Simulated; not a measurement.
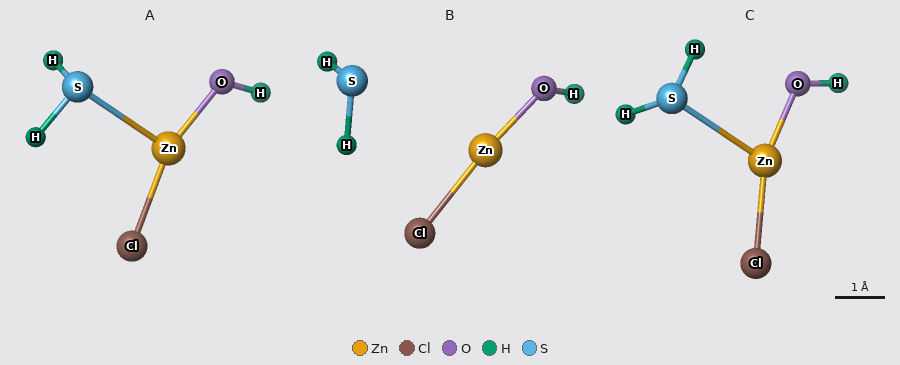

3 geometries from one relaxation of ZnH3SOCl, in shuffled order. The picture is a ball-and-stick view, seen at a tilt.

The run was meant to prepare an end point of a later path (reaction) calculation, from a guessed geometry; whether the relaxed structure still is that end point isn't judged here.

These are results of an electronic-structure code, RKS PBE0/def2-SVPD, not measurements. (no spin polarisation; force threshold 0.03 eV/Å; at most 50 steps)

Question: Put them in the order of the run, from the start to the converged end.

Answer: B, A, C. They are steps 0, 6, 21, at +9.28 kcal/mol, +1.00 kcal/mol relative to the last. The atom that moves furthest after the best rigid fit is an H atom (1.46 Å). Largest moves by element: H 1.46 Å, Cl 1.01 Å, O 0.97 Å, S 0.57 Å, Zn 0.54 Å. Some distances before and after: S–Zn 3.461 → 2.565 Å, Cl–Zn 2.211 → 2.152 Å, O–Zn 1.781 → 1.820 Å, H–S 1.381 → 1.352 Å. New bonds form, among them: S–Zn (3.46 → 2.56 Å). Bond angles that change, for instance: Cl–Zn–O 174.7° → 158.6°. Over 19 accepted moves (21 points after the start) the energy falls by 9.28 kcal/mol. The largest force component goes from 0.95 to 0.017 eV/Å. The line search rejected the trial steps at points 9, 15 of the run, counted from 0. The forces were under the threshold at step 10 (counted from 0), but the run went on from there. The run took 46 s on 4 threads of Arm Neoverse V2, with other jobs on the host, peak memory 0.36 GiB.

Limits of the set-up: the start holds two separate molecules, 2.6 Å apart at their closest, whose relative position is a soft coordinate and is computed without a dispersion correction.
